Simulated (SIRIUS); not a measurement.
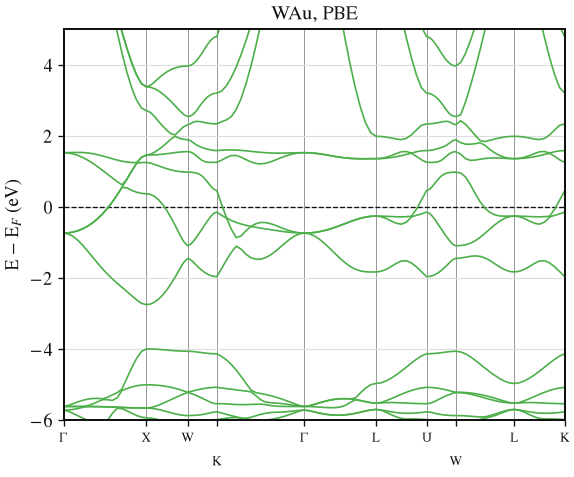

Band structure. Energies are counted from the Fermi level. The path runs straight from each named point to the next.

> Which Bravais lattice do the labels of the path belong to?

A face-centred cubic lattice: the path Γ–X–W–K–Γ–L–U–W–L–K runs through the special points of its Brillouin zone.

System: zincblende WAu, space group F-43m, 2 atoms in the primitive cell.

```cif
data_structure
_symmetry_space_group_name_H-M 'F-43m'
_symmetry_Int_Tables_number 216
_cell_length_a 5.8184
_cell_length_b 5.8184
_cell_length_c 5.8184
_cell_angle_alpha 90.000
_cell_angle_beta 90.000
_cell_angle_gamma 90.000
_cell_volume 196.98
loop_
_atom_site_label
_atom_site_type_symbol
_atom_site_symmetry_multiplicity
_atom_site_Wyckoff_symbol
_atom_site_fract_x
_atom_site_fract_y
_atom_site_fract_z
_atom_site_occupancy
W1 W 4 a 0.00000 0.00000 0.00000 1
Au1 Au 4 c 0.25000 0.25000 0.25000 1
```

Level of theory: PBE, all-electron FP-LAPW, no spin polarisation, no spin-orbit coupling, 8×8×8 k mesh, Fermi-Dirac smearing of 0.05 eV; code SIRIUS 7.12.0.

> Is there a gap at the Fermi level?

A metal: 2 bands cross the Fermi level along this path.

> On which lines of the path do bands cross the Fermi level?

Bands cross the Fermi level on Γ–X, X–W, K–Γ, L–U, W–L and L–K, and not on W–K, Γ–L and U–W.

> Which levels at W lie nearest to the Fermi level?

At W the nearest levels lie 1.09 eV below and 0.98 eV above the Fermi level.

Spin-orbit coupling is left out, which matters for Au and W. The cell was built by a generator and needn't be a form met in nature. Bands are joined in order of energy, so crossings between the computed points show as kinks or gaps.

The PBE band structure behind this (2 atoms in its input) needed 3.4 min (wall time) on one thread of Arm Neoverse V1. The host was shared, so the time is rough.
